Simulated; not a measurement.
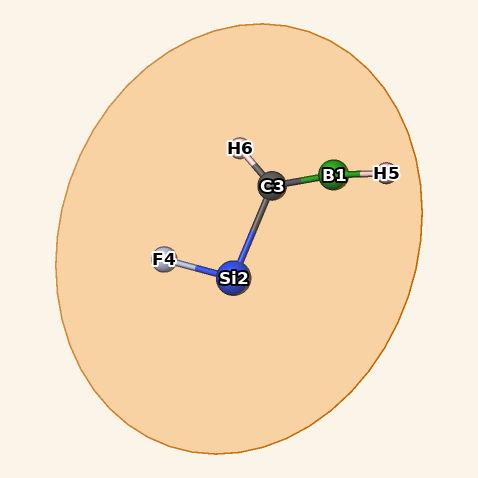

A disc through the centre of mass is drawn in. Distant atoms are faded towards the background colour. Computed geometry: PBE-D4/def2-SVP optimisation. No frequency run is at hand to confirm it as a minimum.

Question: Is the plane of the disc a mirror plane of the structure?

Answer: Yes. The reflection leaves B1, Si2, C3, F4, H5, H6 in place. The point group is Cs.

Timing: a run of the calculation behind this (6 atoms in its input) took 39 s (wall time) on 2 threads of Arm Neoverse V2. The host was shared, and the program was a development build.
